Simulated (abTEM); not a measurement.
# KI along [110]: contrast against defocus

KI, cubic, space group Fm3̄m (No. 225); a = 7.164 Å. Simulated picture (abTEM, multislice) for a parallel beam of 200 keV electrons through 10 Å of crystal, with a spherical aberration of 10 µm and a 35 mrad aperture. Underfocus counts as positive. On the right, the intensity at the marked columns in five pictures at separate settings of the focus.

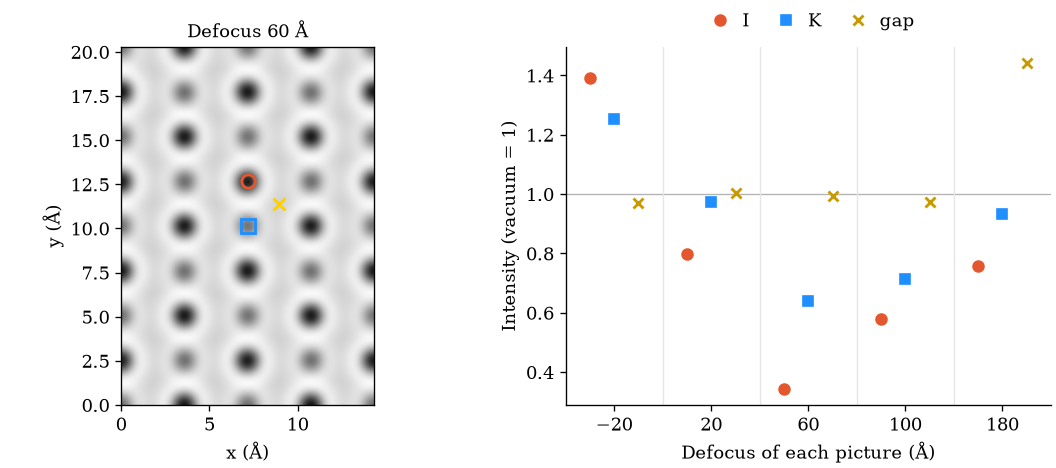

The I column is dark at a defocus of 60 Å (0.34 of the vacuum level) and bright at −20 Å (1.39). So a spot's brightness alone doesn't tell whether an atom sits there. In the picture shown, the darkest of these places is the I column (0.34) and the brightest the gap (0.99).

The run (abTEM, HRTEM image, KI) took 12 s on 1 thread of Intel Xeon at 2.80GHz (Skylake/Cascade Lake), shared host.
